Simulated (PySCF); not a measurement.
**C$_{9}$H$_{14}$Si (SMILES C=C=C(C#C[SiH2]C)C(C)C): density, localisation and related maps**

```xyz
24

C    -0.8131    2.8756    1.9179
C    -0.8628    1.8053    1.1953
C    -0.9178    0.7226    0.4628
C     0.2741    0.0742    0.0584
C     1.2749   -0.5011   -0.3043
Si    2.8099   -1.3675   -0.8458
C     4.3018   -0.4156   -0.1613
C    -2.2279    0.1058    0.0089
C    -2.2911    0.0970   -1.5179
C    -2.3473   -1.3104    0.5701
H    -0.8117    2.8360    2.9965
H    -0.7646    3.8597    1.4771
H     2.8417   -1.3887   -2.3157
H     2.7854   -2.7392   -0.3170
H     5.2362   -0.8869   -0.4536
H     4.3176    0.6069   -0.5285
H     4.2775   -0.3735    0.9242
H    -3.0479    0.7188    0.3995
H    -3.2246   -0.3500   -1.8540
H    -2.2325    1.1114   -1.9079
H    -1.4612   -0.4781   -1.9242
H    -2.3294   -1.2913    1.6581
H    -1.5185   -1.9234    0.2210
H    -3.2803   -1.7679    0.2478
```

Geometry: GFN2-xTB.

Computed with PBE0/pcSseg-1, SCF density, gas phase, non-relativistic in PySCF 2.14.0.

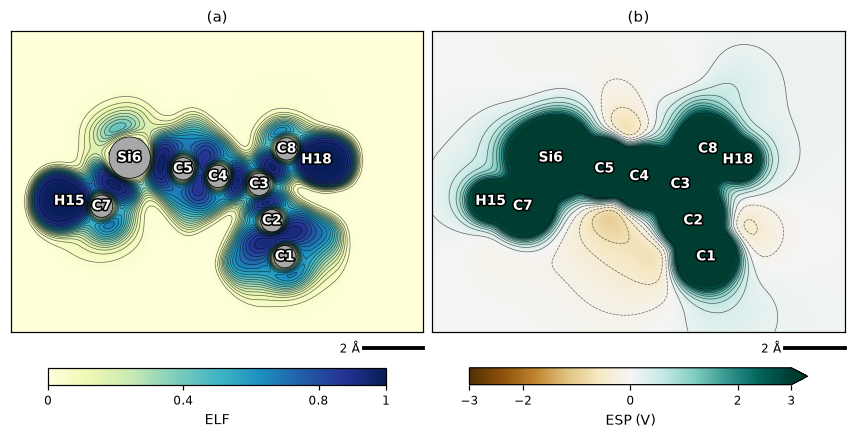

Figure 1. (a) electron localisation function; (b) electrostatic potential on the plane of atoms Si6, C7 and H15. Grey discs cover the atomic cores in the ELF map.

Q: Read the bonding off the picture.

A:
- Atoms in the plane: C, Si and H.
- C–C (1.21 Å): the ELF peaks at about 0.85 between the atoms; a multiple bond.
- C–Si (1.84 Å): the ELF peaks at about 0.95 between the atoms: a covalent bond.
- C–H (1.09 Å): the ELF climbs to about 1 towards the hydrogen, as it does in any bond to H: a covalent bond by its length.
- C–C (1.29 Å): the ELF peaks at about 0.90 between the atoms (a multiple bond).
- C–Si (1.90 Å): the ELF peaks at about 0.95 between the atoms, as expected for localised, covalent bonding.
- In this plane, outside the dense part of the molecule, the potential is most negative (−1.0 V) near C5.

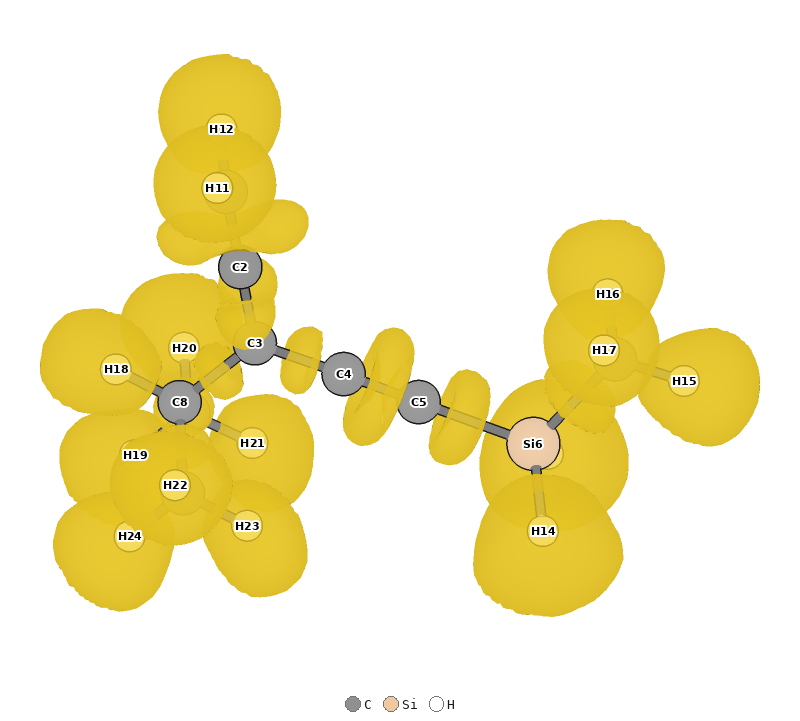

Figure 2. Isosurface of the ELF at 0.8 (yellow), seen at a tilt. Only the valence region is drawn (cores and ρ < 0.01 e/Å³ removed).

Q: Identify the bonds, lone pairs and shells in this picture.

A: The ELF exceeds this value in seven regions between bonded C–C atoms (shared pairs), two regions between bonded C–Si atoms (shared pairs) and 14 regions around hydrogen nuclei.

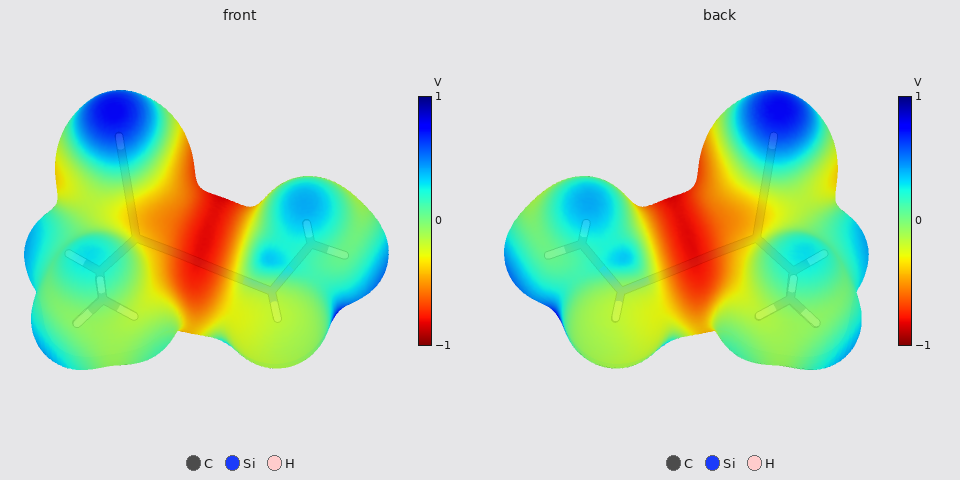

Figure 3. The molecular electrostatic potential painted on the density surface at 0.001 e/bohr³, seen from the front and from behind; red is negative and blue positive.

Q: Describe the electrostatic potential map.

A: The most negative region (about −0.8 V) lies over C4 and C5, the most positive (about +0.7 V) over Si6, H11 and H12.

Timing: the PBE0/pcSseg-1 NMR shielding run behind this (24 atoms in its input) took 80 s of wall time on one thread of Arm Neoverse V2, with a peak memory of 1.2 GiB. The host was shared with other jobs, which can slow a run.
